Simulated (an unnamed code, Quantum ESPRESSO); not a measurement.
# 1T-BiTeI, 2 layers, AA stacking: the dipole at a withheld member of a series

How the rows were computed: Quantum ESPRESSO 7.5, PBE, GBRV ultrasoft. Cell and atoms are relaxed without a field with a D3(BJ) correction and then held. Sawtooth field with dipole correction, 17 Å of vacuum in the starting cell, Fermi-Dirac smearing of 0.002 Ry; bands along a path at each field. The series steps the field along the normal.

```
field along the normal  dipole (e Å)
                 0 V/Å         0.072
              0.05 V/Å         0.128
               0.1 V/Å         0.183
               0.2 V/Å         0.294
               0.3 V/Å         0.404
```

One more run was made and is withheld. What is the dipole at 0.4 V/Å?

**Worked estimate.** The rows at 0.2 V/Å and 0.3 V/Å give a slope of (0.404 − (0.294))/(0.3 − (0.2)) = 1.1, so a straight line gives 0.514 e Å. A parabola through these and the row at 0.1 V/Å gives 0.513 e Å.

**Check.** 0.515 e Å. The line misses by −0.001 and the parabola by −0.002 e Å. Both misses are under 5 % of the step from the nearer row.

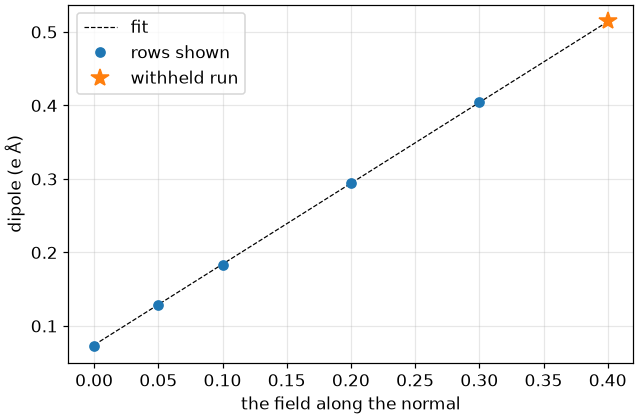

The rows shown, the fit and the withheld run.

**Limits.** Ions are held; semilocal gaps are too small; in strong fields empty levels can belong to the vacuum; one stacking. Members without a usable value, or on the other side of zero field or charge, are not listed.

Wall times in the study that this comes from, which may hold more runs than are used here (PBE, BiTeI, 6 atoms), all on 4 MPI ranks of Arm Neoverse V1, shared host:

| program | run | k-mesh | cutoff | runs | wall time |
| --- | --- | --- | --- | --- | --- |
| Quantum ESPRESSO's pw.x | SCF | 6×6×1 | 40 Ry | 11 | 69 s to 2.6 min each |
| Quantum ESPRESSO's pp.x | post-processing | – | – | 11 | 1.4 s each |
| Quantum ESPRESSO's pw.x | bands at fixed density | – | 40 Ry | 11 | 71 to 73 s each |

Each time is that of one step. Some steps read the files of earlier runs, which need not all be listed here.

[Logs are printed without paths, hosts, clocks, repeated set-up lines and the standing remarks that a program may print on its own settings, such as how far it seeks lower states.]
